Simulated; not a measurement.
# Au/LiH/Au: the effect of an inserted layer, part 6 of 6

The clean Au/LiH/Au junction against two with a changed interface. Both electrodes are Au fcc(111); the barrier is LiH rock salt(111) (Li and Li faces). In the first transport cell, after relaxation, the nearest pair of electrode and barrier is Au–Li at 2.46 Å, along the normal, at the lower face and Au–Li at 2.46 Å, along the normal, at the upper one. Added layers are forced onto the same net, whatever their own spacing. All share a net of side 2.942 Å, which strains the lower electrode by +0.0 % and the barrier by +3.8 %, against typed lattice constants near PBE's. The first steps treat the bulk electrodes alone.

PBE DFT, plane waves, PAW files (the session's first sound run).

So far, transmission at the Fermi level (a spin, zone mean): step 4 (T(E) of the junction, inserted clean, atomic planes in the barrier 9) 0.0246; step 5 (conductance, inserted clean, atomic planes in the barrier 9) 0.0262; step 7 (the open system: T(E), inserted 1 monolayer of Al at the left face, gap between …) 0.0209; step 8 (conductance, inserted 1 monolayer of Al at the left face, gap between the …) 0.0204.

## Step 9: Relaxation, 18 atoms, spin collinear, inserted 1 monolayer of Cr at the left face

This step: PBE DFT, plane waves, PAW files.

System of this step: Au/1 monolayer of Cr/LiH/Au. The cell holds 18 atoms: 8 Au, 1 Cr, 5 Li and 4 H. Cell: a = 2.942 Å, b = 2.942 Å, c = 47.062 Å, α = 90.0°, β = 90.0°, γ = 120.0°. Vacuum lies along c.

The new interface needs a relaxation of its own, since bond lengths at the faces set the dipole and the overlap. A short slab in vacuum serves: only the barrier and the layers next to it are taken over, and later cells can add or drop layers in the barrier's middle. The dipole correction removes the field that unlike faces would set up across the vacuum.

Contents of input.yaml:

```yaml
crystal:
  lattice:
    - [2.942, 0.0, 0.0]
    - [-1.471, 2.5478467379, 0.0]
    - [0.0, 0.0, 47.0623388498]
  atoms:
    - { symbol: Au, position: [0.0, 0.0, 0.1699873019] }
    - { symbol: Au, position: [0.33333333, 0.66666667, 0.2210159609] }
    - { symbol: Au, position: [0.66666667, 0.33333333, 0.27204462] }
    - { symbol: Au, position: [0.0, 0.0, 0.3230732791] }
    - { symbol: Cr, position: [0.33333333, 0.66666667, 0.370371304], spin: 3.0 }
    - { symbol: Li, position: [0.33333333, 0.66666667, 0.4281669866] }
    - { symbol: H, position: [0.66666667, 0.33333333, 0.4521171746] }
    - { symbol: Li, position: [0.0, 0.0, 0.4760673626] }
    - { symbol: H, position: [0.33333333, 0.66666667, 0.5000175506] }
    - { symbol: Li, position: [0.66666667, 0.33333333, 0.5239677386] }
    - { symbol: H, position: [0.0, 0.0, 0.5479179266] }
    - { symbol: Li, position: [0.33333333, 0.66666667, 0.5718681146] }
    - { symbol: H, position: [0.66666667, 0.33333333, 0.5958183026] }
    - { symbol: Li, position: [0.0, 0.0, 0.6197684906] }
    - { symbol: Au, position: [0.0, 0.0, 0.6769267209] }
    - { symbol: Au, position: [0.33333333, 0.66666667, 0.72795538] }
    - { symbol: Au, position: [0.66666667, 0.33333333, 0.7789840391] }
    - { symbol: Au, position: [0.0, 0.0, 0.8300126981] }
magnetization:
  spin_polarized: true
kpoints:
  mp_grid: { grid: [12, 12, 1] }
scf:
  occupations: { method: fermi_dirac, width: 0.1 }
  max_iter: 150
hamiltonian:
  xc: pbe
efield:
  axis: 3
  dipole_correction: true
relax:
  f_tol: 0.04
  max_steps: 60
output:
  forces: true
```

The run is started by

```bash
$ dft run input.yaml --threads 4 --pin off --max-ram 10240MiB --backend cpu --events-out ev --progress --plain --runs-dir out
```

Numbers of over 12 decimals in the logs are rounded to 6 here.

Log:

```text
[...]
Crystal: 18 atoms, lattice volume = 352.768 Å³
Basis set: ecut = 420 eV, 6769 PW (Γ), exchange–correlation on 40×40×640 points (8 copies of the dense FFT grid, shifted against one another)
Bands: 113, of which v1, the nominal top of the filled ones, is band 93 counted from 1 (92 counted from 0)
[...]
- { symbol: Li, position: [-3.49514655661166e-17, -1.4391779952674162e-17, 0.622125] }
    - { symbol: Au, position: [-3.49514655661166e-17, -1.4391779952674162e-17, 0.674940] }
    - { symbol: Au, position: [0.333333, 0.666667, 0.727479] }
    - { symbol: Au, position: [0.666667, 0.333333, 0.778072] }
    - { symbol: Au, position: [-3.49514655661166e-17, -1.4391779952674162e-17, 0.829720] }
[key lines of the parts left out:]
SCF converged after 10 iterations
Magnetization: 3.8249 μB (94.4124 up, 90.5876 down)
Free energy (F): -109660.656957 eV
Fermi energy:    7.583987 eV
Dipole field:    D = -0.000167 V/Å  (p = -0.000325 e·Å, saw-weighted, corrected)
Work function:   Φ+ = 5.1882 eV   Φ− = 5.1803 eV
```

Run time: 3.4 min. Hardware: 4 threads of Arm Neoverse V2, shared host; peak memory 1.8 GiB; 13 min of CPU time.

Step by step:

| step | energy less that of the first step (eV) | largest force component (eV/Å) |
| --- | --- | --- |
| 1 | 0.0000 | 0.5964 |
| 2 | -0.0226 | 0.7252 |
| 3 | -0.0827 | 0.1052 |
| 4 | -0.0846 | 0.0790 |
| 5 | -0.0867 | 0.0198 |

The run keeps the 6 symmetry operations that it works with, so distortions that break them were not tested.

The atoms that moved most (Å):

| atom | dx | dy | dz | length |
| --- | --- | --- | --- | --- |
| H13 | 0.000 | 0.000 | 0.142 | 0.142 |
| Li14 | 0.000 | 0.000 | 0.111 | 0.111 |
| Li6 | 0.000 | 0.000 | -0.098 | 0.098 |
| Au15 | 0.000 | 0.000 | -0.094 | 0.094 |
| H11 | 0.000 | 0.000 | 0.082 | 0.082 |
| Li12 | 0.000 | 0.000 | 0.052 | 0.052 |
| H7 | 0.000 | 0.000 | -0.043 | 0.043 |
| Au17 | 0.000 | 0.000 | -0.043 | 0.043 |

The largest force component on a free atom ends at 0.020 eV/Å. The work functions of the outer faces are 5.18 and 5.19 eV.

## Step 10: Transmission over a wide range of energy, inserted 1 monolayer of Cr at the left face, gap between the electrodes 16.55 Å

This step: PBE DFT, plane waves, PAW files; ballistic transmission by layer matching between semi-infinite leads.

System of this step: Au/1 monolayer of Cr/LiH/Au. The cell holds 26 atoms: 16 Au, 1 Cr, 5 Li and 4 H. Cell: a = 2.942 Å, b = 2.942 Å, c = 64.204 Å, α = 90.0°, β = 90.0°, γ = 120.0°. Regions: left electrode, 8 atoms (8 Au); barrier, 10 atoms (1 Cr, 5 Li and 4 H); right electrode, 8 atoms (8 Au). Vacuum lies along c.

A wide window again for the changed junction, to set beside the clean one.

Contents of input.yaml:

```yaml
crystal:
  lattice:
    - [2.942, 0.0, 0.0]
    - [-1.471, 2.5478467379, 0.0]
    - [0.0, 0.0, 64.2038563469]
  atoms:
    - { symbol: Au, position: [0.66666667, 0.33333333, 0.1090277189] }
    - { symbol: Au, position: [0.0, 0.0, 0.1463458622] }
    - { symbol: Au, position: [0.33333333, 0.66666667, 0.1836640056] }
    - { symbol: Au, position: [0.66666667, 0.33333333, 0.220982149] }
    - { symbol: Au, position: [0.0, 0.0, 0.2583002924] }
    - { symbol: Au, position: [0.33333333, 0.66666667, 0.2956184357] }
    - { symbol: Au, position: [0.66666667, 0.33333333, 0.3329365791] }
    - { symbol: Au, position: [0.0, 0.0, 0.3708494297] }
    - { symbol: Cr, position: [0.33333333, 0.66666667, 0.4047506135], spin: 3.0 }
    - { symbol: Li, position: [0.33333333, 0.66666667, 0.4461365823] }
    - { symbol: H, position: [0.66666667, 0.33333333, 0.4645455859] }
    - { symbol: Li, position: [0.0, 0.0, 0.4823072949] }
    - { symbol: H, position: [0.33333333, 0.66666667, 0.500641914] }
    - { symbol: Li, position: [0.66666667, 0.33333333, 0.5180548264] }
    - { symbol: H, position: [0.0, 0.0, 0.5367130156] }
    - { symbol: Li, position: [0.33333333, 0.66666667, 0.553814771] }
    - { symbol: H, position: [0.66666667, 0.33333333, 0.5727711261] }
    - { symbol: Li, position: [0.0, 0.0, 0.5898375758] }
    - { symbol: Au, position: [0.0, 0.0, 0.6285514671] }
    - { symbol: Au, position: [0.33333333, 0.66666667, 0.6670634209] }
    - { symbol: Au, position: [0.66666667, 0.33333333, 0.7043815643] }
    - { symbol: Au, position: [0.0, 0.0, 0.7416997076] }
    - { symbol: Au, position: [0.33333333, 0.66666667, 0.779017851] }
    - { symbol: Au, position: [0.66666667, 0.33333333, 0.8163359944] }
    - { symbol: Au, position: [0.0, 0.0, 0.8536541378] }
    - { symbol: Au, position: [0.33333333, 0.66666667, 0.8909722811] }
magnetization:
  spin_polarized: true
kpoints:
  mp_grid: { grid: [12, 12, 1] }
scf:
  occupations: { method: fermi_dirac, width: 0.1 }
  max_iter: 150
hamiltonian:
  xc: pbe
output:
  transmission:
    kmesh: [18, 18]
    e_range: [-3, 3]
    de: 0.1
    leads: [[3, 4], [22, 23]]
  dos: { projected: true, e_range: [-6, 5], de: 0.05 }
  write_potential: true
  write_density: true
  volumetric_format: npy
```

Log:

```text
[...]
Crystal: 26 atoms, lattice volume = 481.257 Å³
Basis set: ecut = 420 eV, 9299 PW (Γ)
Bands: 204, of which v1, the nominal top of the filled ones, is band 169 counted from 1 (168 counted from 0)
Symmetry: 6 space group operations
[...]
k-points: 19 of 144 (time reversal used)
[...]
Starting moments: Σ|m| = 3 μB on 1 of 26 sites
[...]
points     : 37, standing for a mesh of 18 x 18
[...]
channels       : 8.055556e-1 up, 8.055556e-1 down
[...]
slowest decay  : 0.0685 /Å at (0.0556, 0.0000)
[...]
channels       : 8.055556e-1 up, 8.055556e-1 down
[...]
slowest decay  : 0.0645 /Å at (0.0556, 0.0000)
  junction   : crystal 0 to crystal 1, 14.69 to 48.12 Å
    transmission   : 2.222624e-3 up, 3.009872e-2 down
[...]
[key lines of the parts left out:]
SCF converged after 15 iterations
Magnetization: 3.8363 μB (170.4181 up, 166.5819 down)
Free energy (F): -214855.321357 eV
Fermi energy:    11.469384 eV
```

It took 9.6 min on 4 threads; peak memory 4.7 GiB.

At the Fermi level the transmission is 0.0022 (up) and 0.030 (down), as a zone mean for one spin on this coarse mesh. In the worse lead the potential repeats within 28 meV, which the program flags as too much for a lead, so G carries that doubt.

## Step 11: Conductance on a fine mesh, inserted 1 monolayer of Cr at the left face, gap between the electrodes 16.55 Å

The conductance of the changed junction, on the mesh and energies of the first conductance run.

Changes to input.yaml since step 10:

```diff
@@ -43,9 +43,5 @@
   transmission:
-    kmesh: [18, 18]
-    e_range: [-3, 3]
-    de: 0.1
+    kmesh: [36, 36]
+    e_range: [-0.26, 0.27]
+    de: 0.0375
     leads: [[3, 4], [22, 23]]
-  dos: { projected: true, e_range: [-6, 5], de: 0.05 }
-  write_potential: true
-  write_density: true
-  volumetric_format: npy
```

Log:

```text
[...]
Crystal: 26 atoms, lattice volume = 481.257 Å³
Basis set: ecut = 420 eV, 9299 PW (Γ)
Bands: 204, of which v1, the nominal top of the filled ones, is band 169 counted from 1 (168 counted from 0)
Symmetry: 6 space group operations
[...]
k-points: 19 of 144 (time reversal used)
[...]
Starting moments: Σ|m| = 3 μB on 1 of 26 sites
[...]
slowest decay  : 0.0688 /Å at (0.0556, 0.0000)
[...]
filled         : 68.3 meV under the level at which it is neutral
    channels       : 7.893519e-1 up, 7.893519e-1 down
[...]
slowest decay  : 0.0649 /Å at (0.0556, 0.0000)
  junction   : crystal 0 to crystal 1, 14.69 to 48.12 Å
    transmission   : 2.487386e-3 up, 2.913895e-2 down
[...]
resistance     : 6.1090e-2 Ω µm² beyond half of each lead's own
[key lines of the parts left out:]
SCF converged after 15 iterations
Magnetization: 3.8363 μB (170.4181 up, 166.5819 down)
Free energy (F): -214855.321357 eV
Fermi energy:    11.469384 eV
```

Wall time 12 min (4 threads); peak memory 3.7 GiB.

G = 1.6e13 S/m² (1/G = 0.0632 Ω µm²), 0.59 times the clean junction. The largest error estimate is 32 %, from the leads' potential steps. In the worse lead the potential repeats within 28 meV, which the program flags as too much for a lead, so G carries that doubt.

## Step 12: The runs side by side

This step: Conductance with and without an inserted layer.

No new run: the results side by side.

Ladder, by row:

```
                             level        run  G (S/m²)  resistance beyond half of each lead's own (Ω µm²)  core seconds
                             clean  converged   2.68e13                                             0.0361         352.1
1 monolayer of Al at the left face  converged   2.11e13                                            0.04617         478.1
1 monolayer of Cr at the left face  converged   1.58e13                                            0.06109          2596
```

## Step 13: The same cell, other settings

This step: PBE DFT, plane waves, PAW files; ballistic transmission by layer matching between semi-infinite leads; changed: output.transmission.temperature = 0.5.

System of this step: Au/LiH/Au. The cell holds 25 atoms: 16 Au, 5 Li and 4 H. Cell: a = 2.942 Å, b = 2.942 Å, c = 61.835 Å, α = 90.0°, β = 90.0°, γ = 120.0°. Regions: left electrode, 8 atoms (8 Au); barrier, 9 atoms (5 Li and 4 H); right electrode, 8 atoms (8 Au). Vacuum lies along c.

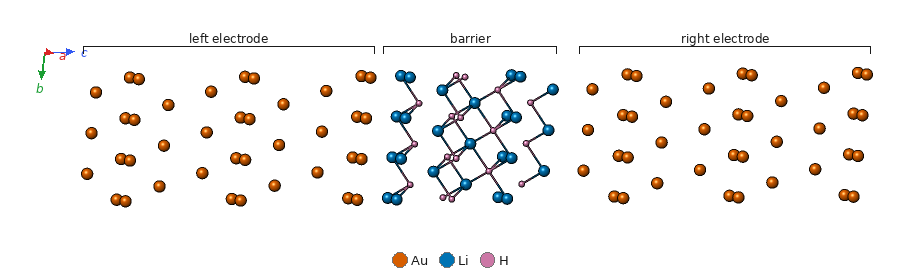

The cell of this step (gold orange, lithium blue, hydrogen pink). Bonds to atoms that aren't drawn are left out. 1×3×1 cells are drawn. Some periodic images of atoms are drawn too.

This run repeats an earlier one, its twin (the spectrum run, 9 atomic planes between the electrodes, clean), with one setting changed (output.transmission.temperature; files written aside). The setting was drawn as a possible misstep, on purpose. Where the input is shown as a difference, that is against the step before, not the twin.

Contents of input.yaml:

```yaml
crystal:
  lattice:
    - [2.942, 0.0, 0.0]
    - [-1.471, 2.5478467379, 0.0]
    - [0.0, 0.0, 61.8352664678]
  atoms:
    - { symbol: Au, position: [0.66666667, 0.33333333, 0.113204008] }
    - { symbol: Au, position: [0.0, 0.0, 0.1519516168] }
    - { symbol: Au, position: [0.33333333, 0.66666667, 0.1906992256] }
    - { symbol: Au, position: [0.66666667, 0.33333333, 0.2294468345] }
    - { symbol: Au, position: [0.0, 0.0, 0.2681944433] }
    - { symbol: Au, position: [0.33333333, 0.66666667, 0.3069420521] }
    - { symbol: Au, position: [0.66666667, 0.33333333, 0.3456896609] }
    - { symbol: Au, position: [0.0, 0.0, 0.3857368071] }
    - { symbol: Li, position: [0.0, 0.0, 0.425595954] }
    - { symbol: H, position: [0.33333333, 0.66666667, 0.4437346822] }
    - { symbol: Li, position: [0.66666667, 0.33333333, 0.4628191904] }
    - { symbol: H, position: [0.0, 0.0, 0.4812804382] }
    - { symbol: Li, position: [0.33333333, 0.66666667, 0.500000484] }
    - { symbol: H, position: [0.66666667, 0.33333333, 0.5187205431] }
    - { symbol: Li, position: [0.0, 0.0, 0.5371817947] }
    - { symbol: H, position: [0.33333333, 0.66666667, 0.5562663795] }
    - { symbol: Li, position: [0.66666667, 0.33333333, 0.5744050699] }
    - { symbol: Au, position: [0.66666667, 0.33333333, 0.6142639699] }
    - { symbol: Au, position: [0.0, 0.0, 0.6543103391] }
    - { symbol: Au, position: [0.33333333, 0.66666667, 0.6930579479] }
    - { symbol: Au, position: [0.66666667, 0.33333333, 0.7318055567] }
    - { symbol: Au, position: [0.0, 0.0, 0.7705531655] }
    - { symbol: Au, position: [0.33333333, 0.66666667, 0.8093007744] }
    - { symbol: Au, position: [0.66666667, 0.33333333, 0.8480483832] }
    - { symbol: Au, position: [0.0, 0.0, 0.886795992] }
kpoints:
  mp_grid: { grid: [12, 12, 1] }
scf:
  occupations: { method: fermi_dirac, width: 0.1 }
  max_iter: 150
hamiltonian:
  xc: pbe
output:
  transmission:
    kmesh: [18, 18]
    e_range: [-2.5, 2.5]
    de: 0.1
    leads: [[3, 4], [21, 22]]
    temperature: 0.5
  dos: { projected: true, e_range: [-6, 5], de: 0.05 }
  write_potential: true
  write_density: true
  volumetric_format: npy
```

Log:

```text
Error: invalid value for `output.transmission.temperature`: must be finite and ≥ 1.2; got 0.5 K
```

It took 0.04 s on 4 threads; peak memory 0.09 GiB.

The program refused the input before any cycle.

The program's message: “Error: invalid value for `output.transmission.temperature`: must be finite and ≥ 1.2; got 0.5 K”

The change that led to it: output.transmission.temperature = 0.5.

## Step 14: What came out

| Property | Result |
| --- | --- |
| conductance, clean | 2.7e13 S/m² |
| conductance, 1 monolayer of Al at the left face | 2.1e13 S/m² |
| conductance, 1 monolayer of Cr at the left face | 1.6e13 S/m² |

With 1 monolayer of Al at the left face the conductance is 0.79 times that of the clean junction, a change inside the error estimates. With 1 monolayer of Cr at the left face the conductance is 0.59 times that of the clean junction. The program's largest error estimate on these conductances is 50 %, from the leads' distance from neutrality, in the run that gave 2.1e13 S/m². In 1 of these 3 runs a lead's potential steps by more than 25 meV, which the program flags as too much. No spin-orbit coupling, phonons, disorder or image charges enter; the interfaces are ordered, one cell wide and lattice-matched by strain. Semilocal gaps are too small, which can bring a band edge of the barrier nearer to the Fermi level than it is.

[Logs are printed without paths, hosts, clocks, repeated set-up lines and the standing remarks that a program may print on its own settings, such as how far it seeks lower states.]

[Hosts, paths, dates, database ids (printed as entryN), source tags and the programs' standing remarks are cut or masked in the printed files.]
